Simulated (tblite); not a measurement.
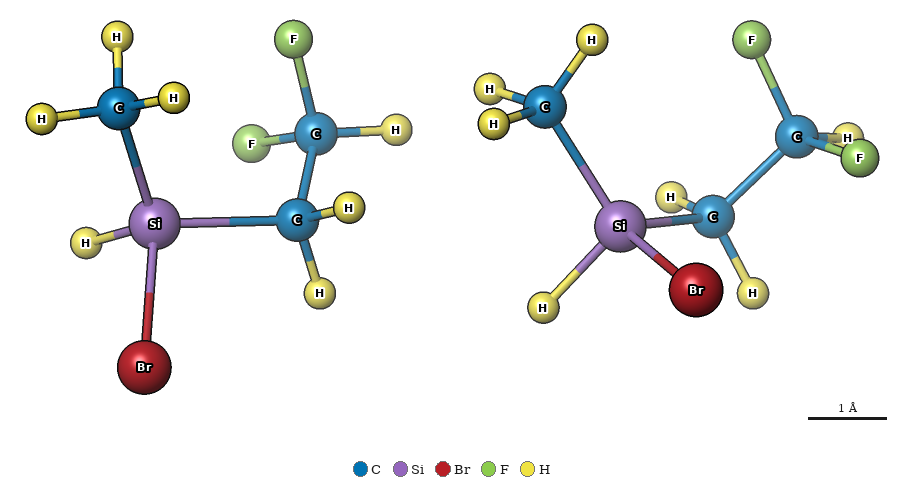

Two geometries of C₃H₇BrF₂Si, drawn at one scale. One is the start of a relaxation, the other its converged end. A ball-and-stick model, seen at a tilt.

The calculation used tblite, GFN2-xTB geometry optimisation, gas phase. 

Q: Which of the two is the end point?

A: The left one is the relaxed one. Over 161 geometry steps the energy falls by 10.6 kcal/mol. An F atom moves most after the best rigid fit: 2.41 Å. Largest moves by element: F 2.41 Å, H 2.10 Å, Br 1.84 Å, C 0.77 Å, Si 0.31 Å. Among the contacts that change: C–Si 1.846 → 1.910 Å, C–Si 1.849 → 1.889 Å, C–H 1.128 → 1.090 Å, C–F 1.396 → 1.359 Å. Bond angles that change, for instance: C–Si–H 106.5° → 115.5°, Br–Si–C 112.3° → 103.8°, C–C–H 107.9° → 114.4°. Among other motions, groups turn about C–Si by about 120°.

The GFN2-xTB geometry optimisation behind this (14 atoms in its input) took 1.9 s of wall time on one thread of Arm Neoverse N1, with a peak memory of 0.18 GiB. The host was shared with other jobs, which can slow a run.
